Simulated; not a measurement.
**Run report: TaMoB2, band-structure calculation**

TaMoB2 (4 atoms in the cell), computed with DFT PBE, scalar-relativistic, plane waves, PAW, no spin polarisation.

The structure was made by a generator, so it may or may not be a known phase. Figures and captions count atoms from 1; the log counts them from 0 in places.

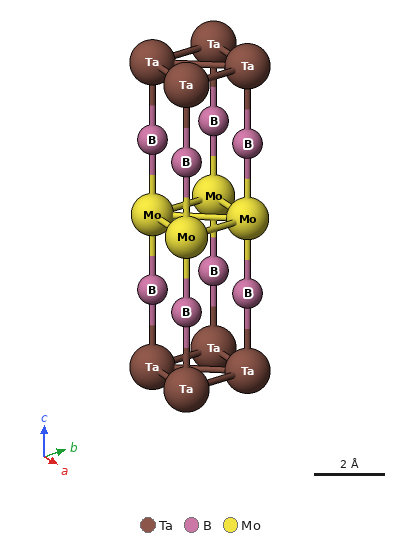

Figure 1. The structure (ball-and-stick view of the cell of the calculation, seen slightly off an axis). An atom can appear more than once, as a periodic image. Near neighbours in the periodic cell (some may lie outside the picture): Ta has 2 B at 2.29 Å and 6 Ta at 2.75 Å; B has 1 Mo at 2.21 Å and 1 Ta at 2.29 Å; Mo has 2 B at 2.21 Å and 6 Mo at 2.75 Å.

## Input file
```yaml
crystal:
  lattice:
    - [2.7542892708, 0.0, 0.0]
    - [-1.3771446354, 2.3852844779, 0.0]
    - [0.0, 0.0, 8.9979152645]
  atoms:
    - { symbol: Ta, position: [0.0, 0.0, 0.0] }
    - { symbol: B, position: [0.0, 0.0, 0.2539509567] }
    - { symbol: B, position: [0.0, 0.0, 0.7460490433] }
    - { symbol: Mo, position: [0.0, 0.0, 0.5] }
basis:
  ecutwfc: 420
kpoints:
  mp_grid: { grid: [18, 18, 6] }
  band_path:
    path:
      - [[0.0, 0.0, 0.0], [0.5, 0.0, 0.0], [0.33333333, 0.33333333, 0.0], [0.0, 0.0, 0.0], [0.0, 0.0, 0.5], [0.5, 0.0, 0.5], [0.33333333, 0.33333333, 0.5], [0.0, 0.0, 0.5]]
      - [[0.5, 0.0, 0.5], [0.5, 0.0, 0.0]]
      - [[0.33333333, 0.33333333, 0.5], [0.33333333, 0.33333333, 0.0]]
    npoints: 14
hamiltonian:
  xc: pbe
scf:
  occupations: { method: gaussian, width: 0.1 }
  n_extra_bands: 10
output:
  forces: true
  stress: true
  eigenvalues: true
  populations: true
  dos: { projected: true, de: 0.02, nscf_kmesh: { grid: [22, 22, 8] } }
  bader: true
  write_density: true
  write_potential: true
  elf: true
  volumetric_format: npy
```

Machine: 1 thread of AMD EPYC (Zen 3), 16 GiB of memory available, shared host.

Command:
```bash
dft run input.yaml --threads 1 --pin off --max-ram 2560MiB --backend cpu --events-out ev --progress --plain --runs-dir out
```

## The program's output
```
scf.n_extra_bands = 10 over 17 filled bands (N_el = 33.0): the run solves 27 bands
Engine: dft, x86_64-unknown-linux-gnu
Pseudopotentials: kind: paw
Pseudopotential: Ta, paw, valence charge 13, recommended cutoff 420 eV (normal), Ta.paw
Pseudopotential: B, paw, valence charge 3, recommended cutoff 420 eV (normal), B.paw
Pseudopotential: Mo, paw, valence charge 14, recommended cutoff 420 eV (normal), Mo.paw
Functional definition: PBE
  parameter kappa = 0.804
  parameter beta = 0.06672455060314922
  exchange = pbe_x(kappa = kappa, mu = beta*pi^2/3)
  correlation = pbe_c(beta = beta)
Crystal: 4 atoms, lattice volume = 59.114 Å³
Basis set: ecut = 420 eV, 1165 PW (Γ), exchange–correlation on 40×40×128 points (8 copies of the dense FFT grid, shifted against one another)
Bands: 27, of which v1, the nominal top of the filled ones, is band 17 counted from 1 (16 counted from 0)
Symmetry: 24 space group operations
Space group: P6/mmm (ITA 191), of the structure as read, at distance tolerance 3.9e-5 Å
k-points: 148 of 1944
Non-local potential: Ta, projectors of the file, l = 0: 3, l = 1: 2, l = 2: 2, l = 3: 1
Non-local potential: B, projectors of the file, l = 0: 2, l = 1: 2, l = 2: 1
Non-local potential: Mo, projectors of the file, l = 0: 3, l = 1: 2, l = 2: 2, l = 3: 1
PAW form: soft (Blöchl's): semilocal exchange-correlation on the pseudo side does not see the compensation charge
PAW one-centre angular grid: Ta, 590 points (default); XC on 64 Gauss nodes
PAW one-centre angular grid: B, 110 points (default); XC on 64 Gauss nodes
PAW one-centre angular grid: Mo, 590 points (default); XC on 64 Gauss nodes
Initial density: superposition of atomic densities (neutral atoms: chi_scale 0, normalization atom), corrected by the library's trained network
Initial wavefunctions: pseudopotential atomic-orbital guess
Functional: x = pbe(κ = 0.804, μ = 0.2195149727645171), c = pbe(β = 0.06672455060314922)
SCF iter   1: F=—  HF=-15193.989823 eV  |F-HF|=—  |Δ(HF+E_count)|=         —  Δρ=2.08e-2  dr2=2.67e0  ethr=1.77e-3  ⟨swp⟩=5.3  Hψ=18416  notcnv=0  defer=66
preconditioner: auto → none  [metal: Δε(μ)=0.018 eV  Ē_g=6.992 eV  σ=0.100 eV  W_gap=0.10  n_scr=6 (ndim 8)  ℏωp=19.9 eV  f_vac=0.000  D(μ)=2.65/eV (n_scr^D=26)  sad-step TF]
SCF iter   2: F=—  HF=-15193.987978 eV  |F-HF|=—  |Δ(HF+E_count)|=   1.85e-3  Δρ=2.05e-2  dr2=2.71e0  ethr=1.77e-3  ⟨swp⟩=1.0  Hψ=5180  notcnv=0  defer=72
SCF iter   3: F=—  HF=-15193.895415 eV  |F-HF|=—  |Δ(HF+E_count)|=   9.26e-2  Δρ=6.89e-3  dr2=5.22e-2  ethr=1.77e-3  ⟨swp⟩=2.0  Hψ=4340  notcnv=0  defer=72
SCF iter   4: F=—  HF=-15193.884237 eV  |F-HF|=—  |Δ(HF+E_count)|=   1.12e-2  Δρ=3.34e-3  dr2=1.24e-2  ethr=1.58e-4  ⟨swp⟩=2.4  Hψ=7111  notcnv=0  defer=199
SCF iter   5: F=—  HF=-15193.883806 eV  |F-HF|=—  |Δ(HF+E_count)|=   4.30e-4  Δρ=1.18e-3  dr2=1.66e-3  ethr=3.75e-5  ⟨swp⟩=1.0  Hψ=3580  notcnv=0  defer=202
SCF iter   6: F=—  HF=-15193.883738 eV  |F-HF|=—  |Δ(HF+E_count)|=   6.83e-5  Δρ=2.94e-4  dr2=1.51e-4  ethr=5.02e-6  ⟨swp⟩=1.0  Hψ=3544  notcnv=0  defer=202
SCF iter   7: F=—  HF=-15193.883736 eV  |F-HF|=—  |Δ(HF+E_count)|=   2.34e-6  Δρ=3.09e-5  dr2=4.42e-7  ethr=4.59e-7  ⟨swp⟩=1.0  Hψ=3535  notcnv=0  defer=202
SCF iter   8: F=—  HF=-15193.883753 eV  |F-HF|=—  |Δ(HF+E_count)|=   1.77e-5  Δρ=5.25e-6  dr2=9.93e-9  ethr=3.03e-10  ⟨swp⟩=13.3  Hψ=25080  notcnv=0
SCF iter   9: F=-15193.883753 eV  HF=-15193.883753 eV  |F-HF|=2.13e-10  |Δ(HF+E_count)|=   3.76e-9  Δρ=9.53e-7  dr2=5.16e-10  ethr=3.01e-11  ⟨swp⟩=5.4  Hψ=17792  notcnv=0
SCF 1 converged in 9 iterations: F = -15193.883753 eV  dr2 = 5.16e-10
  greatest PAW one-centre occupation: 1.000 electrons in one spin orbital (limit 2), on the Ta atom at site 0 (counted from 0), in its partial waves of l = 0
```

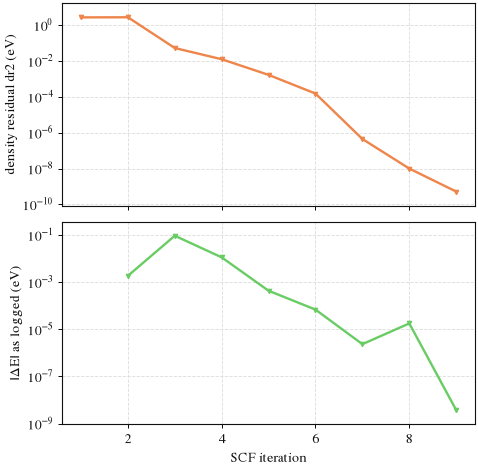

Figure 2. Convergence of the self-consistent field: density residual dr2 and size of the energy change against the SCF iteration. The residual falls almost steadily, with no more than small rises.

```
NSCF: frozen V_eff on 129 k-points
NSCF: frozen V_eff on 260 k-points
SCF converged after 9 iterations
Free energy (F): -15193.883753 eV
Harris-Foulkes:  -15193.883753 eV  (|F-HF|=2.13e-10)
Internal energy: -15193.872096 eV  (E = F + TS)
E sigma→0 (E₀):  -15193.877925 eV
Entropy (-TS):   -0.011658 eV (-2.914 meV/atom)
Fermi energy:    12.924332 eV
--- Per-component energies (eV) ---
  E_band       = -294.624699
  E_kinetic    = 883.058683
  E_local      = -2222.437411  (includes V_loc(G=0)·N_el)
  E_nonlocal   = 188.993360
  E_hartree    = 809.325644
  E_xc         = -459.278403
  E_vxc        = -500.189187  (∫ρ·V_xc dr)
  E_paw        = -11755.316246  (= ΣΔE_a)
  E_vpaw       = -262.700847  (= ΣTr[D̂ρ^β])
  E_aug_tail   = 0.000203  (compensation charges beyond the density's cutoff)
  E_ewald      = -2638.217925
  E_smearing   = -0.011658  (= −TS)
  E_closure    = -0.000000  (closes the sum)
  Σ components = -15193.883753   (vs F -15193.883753, Δ=0.00e0)
--- Forces (eV/Å), atoms counted from 1 ---
  atom   1  Ta     0.00000000    -0.00000000     0.00000000
  atom   2  B      0.00000000    -0.00000000     0.00000729
  atom   3  B     -0.00000000     0.00000000    -0.00000729
  atom   4  Mo    -0.00000000     0.00000000     0.00000000
  max |Σ_I F_I| component: 4.12e-32 eV/Å
--- Stress (GPa, compression-positive) ---
        0.003070       0.000000       0.000000
        0.000000       0.003070      -0.000000
        0.000000      -0.000000       0.004881
  P = ⅓ Tr σ = 0.0037 GPa (0.037 kbar)
--- Band table (eV; the first three rows and the last of 148) ---
  k-point 0: bands = ["-54.3721", "-47.9420", "-22.1378", "-21.2833", "-21.2833", "-21.0625", "-20.1314", "-20.1314", "3.2461", "4.7302", "6.6995", "8.5012", "9.2024", "11.2786", "12.5771", "12.5771", "13.9876", "13.9876", "14.9929", "14.9929", "17.3692", "17.3692", "18.2608", "19.5419", "19.5419", "21.1225", "21.1225"]
  k-point 1: bands = ["-54.3721", "-47.9420", "-22.1378", "-21.2833", "-21.2833", "-21.0625", "-20.1314", "-20.1314", "3.3065", "4.5507", "6.9038", "8.4887", "9.2567", "11.0559", "12.5771", "12.5771", "13.9876", "13.9876", "14.9985", "14.9985", "17.3288", "17.3288", "18.5688", "19.6566", "19.6566", "21.0313", "21.0313"]
  k-point 2: bands = ["-54.3721", "-47.9420", "-22.1378", "-21.2833", "-21.2833", "-21.0625", "-20.1314", "-20.1314", "3.4803", "4.1883", "7.2833", "8.4553", "9.4433", "10.5359", "12.5772", "12.5772", "13.9876", "13.9876", "15.0099", "15.0099", "17.2536", "17.2536", "19.3383", "19.9388", "19.9388", "20.7905", "20.7905"]
  k-point 147: bands = ["-54.1886", "-47.7155", "-22.1563", "-22.1563", "-21.9172", "-21.2712", "-21.2712", "-20.7703", "8.8354", "9.0711", "10.2294", "10.2294", "10.5341", "10.5341", "12.1333", "12.1333", "12.5286", "12.5286", "13.0500", "13.3708", "15.1546", "15.1546", "15.3536", "15.3536", "19.2440", "20.8378", "24.1113"]
--- Löwdin populations: 4 sites ---
  site symbol       q [e]
     0     Ta     12.6330
     1      B      3.2896
     2      B      3.2896
     3     Mo     13.6741
  spilling = 0.003442 (of n_electrons = 33.000000)
--- Bader charges: 4 sites ---
  site symbol  charge [e]  shift [e]
     0     Ta      0.4086     0.0018
     1      B     -0.3252     0.0014
     2      B     -0.3252     0.0014
     3     Mo      0.2418     0.0010
  estimated error of the sums over rays = 2.6e-4 e
```

## File bader_charges.tsv
```
# site	symbol	x_ang	y_ang	z_ang	partial_charge_e	electrons	volume_ang3	relative_density_drop	shared_charge_e	partial_wave_shift_e
# quadrature_error_electrons = 2.6e-4
0	Ta	0.0000	0.0000	0.0000	0.40855	72.59145	16.83	-	0.40855	0.00179
1	B	0.0000	0.0000	2.2850	-0.32516	5.32516	12.81	-	-0.32516	0.00137
2	B	0.0000	0.0000	6.7129	-0.32516	5.32516	12.81	-	-0.32516	0.00137
3	Mo	0.0000	0.0000	4.4990	0.24176	41.75824	16.66	-	0.24176	0.00095
```

## File populations.tsv
```
# site	symbol	l	j	q
# orbitals = lowdin
# n_electrons = 33.000000
# spilling = 0.003442
0	Ta	0_5S	-	1.928634
0	Ta	0_6S	-	0.716152
0	Ta	1_5P	-	5.955732
0	Ta	2_5D	-	4.032491
1	B	0_2S	-	1.338995
1	B	1_2P	-	1.950646
2	B	0_2S	-	1.338995
2	B	1_2P	-	1.950646
3	Mo	0_4S	-	1.936676
3	Mo	0_5S	-	0.614906
3	Mo	1_4P	-	5.966993
3	Mo	2_4D	-	5.155554
```

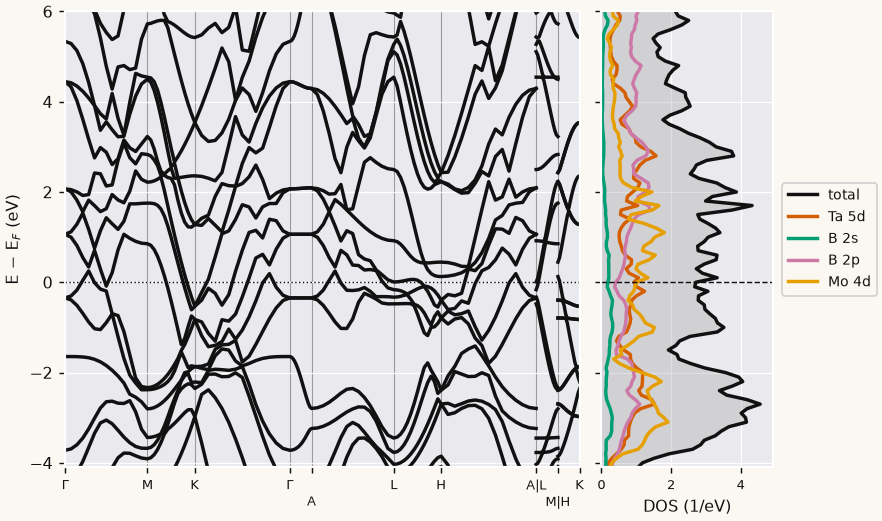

Figure 3. Band structure along Γ–M–K–Γ–A–L–H–A|L–M|H–K and density of states (projected on Löwdin-orthogonalised atomic shells), with energies from the Fermi level. Bands cross the Fermi level: a metal at this level of theory.

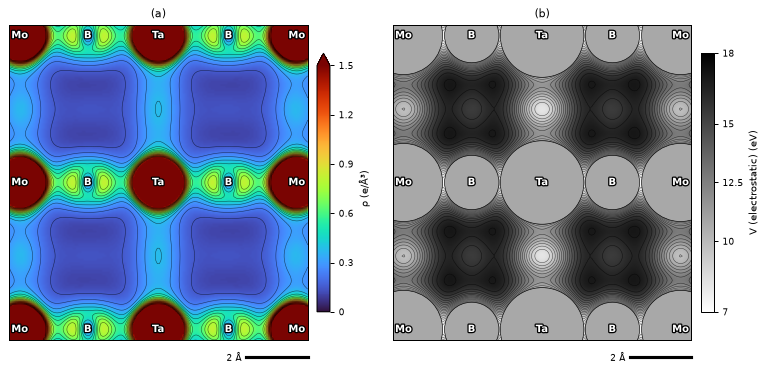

Figure 4. (a) valence charge density (pseudo); (b) electrostatic potential (local pseudopotential plus Hartree) felt by an electron on the (110) plane of the conventional cell. Grey discs, where drawn, cover atomic cores. B–Mo (2.21 Å): ρ is about 0.67 e/Å³ halfway. Ta–B (2.29 Å): ρ at the midpoint is about 0.58 e/Å³. Away from the nuclei the density in this plane falls to 0.1 e/Å³ at its lowest. Outside the cores the potential energy rises away from the atoms and is highest about 1.8 Å from the nearest atoms; outside the discs it spans about 10 eV, and its zero is arbitrary. In a PAW calculation such maps are meaningful between the atoms, not at the nuclei.

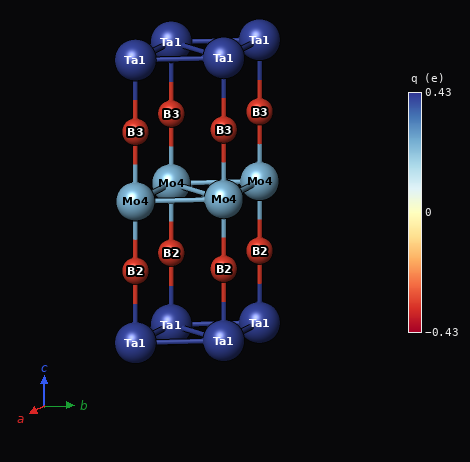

Figure 5. Bader charges, as the colour of each atom (ball-and-stick view of the cell of the calculation, seen slightly off an axis; atoms are numbered from 1 in the order of the input). By element: Ta +0.41, B −0.33 and Mo +0.24 e.

## Summary

| quantity | value |
| --- | --- |
| outcome | converged |
| space group (tolerance 0.01 Å) | P6/mmm (191) |
| electrons treated | 33 |
| free energy | −15193.8838 eV |
| Fermi energy | 12.924 eV |
| gap on the k-point mesh | none (metallic) |
| pressure | 0.00 GPa |
| largest force (length of the vector) | under 0.001 eV/Å |
| wall time | 71 s |
| peak memory | 0.58 GiB |

## Remarks

Spin–orbit coupling is left out, which matters for Ta.
